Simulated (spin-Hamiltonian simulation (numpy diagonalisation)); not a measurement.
# Magnetic moment of Cr⁵⁺ against temperature and field

Computed from a spin Hamiltonian for Cr⁵⁺ in a powder, as isolated centres without exchange between them. Spin S = 1/2; g⊥ = 1.9586 and g∥ = 1.9811. χ is taken as moment over field at 0.1 T.

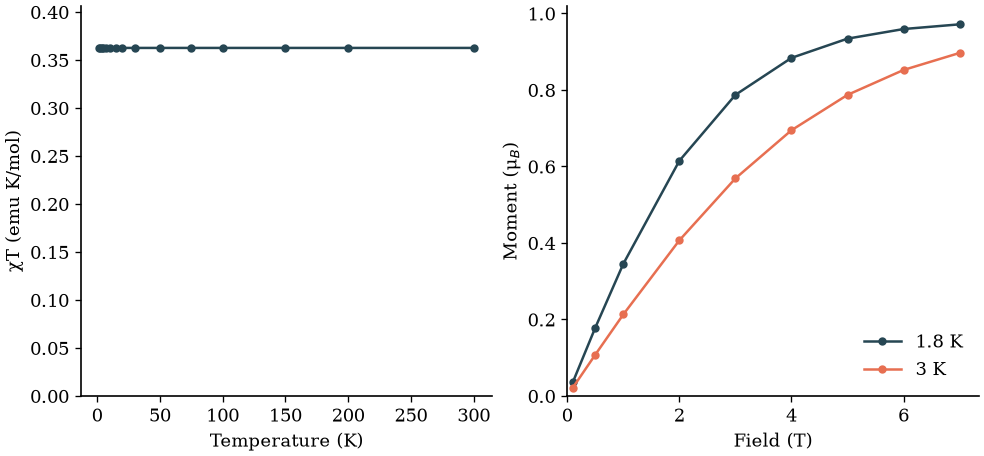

At 300 K χT is 0.363 emu K/mol, an effective moment of 1.70 μ_B. Free spins with S = 1/2 and these g values give the same: N_A μ_B² g² S(S + 1)/3k_B = 0.363. Down to 1.8 K it stays within 1 % of that value: Curie's law holds. At 1.8 K and 7 T the moment is 0.97 μ_B, close to the saturation value g S = 0.98 μ_B.
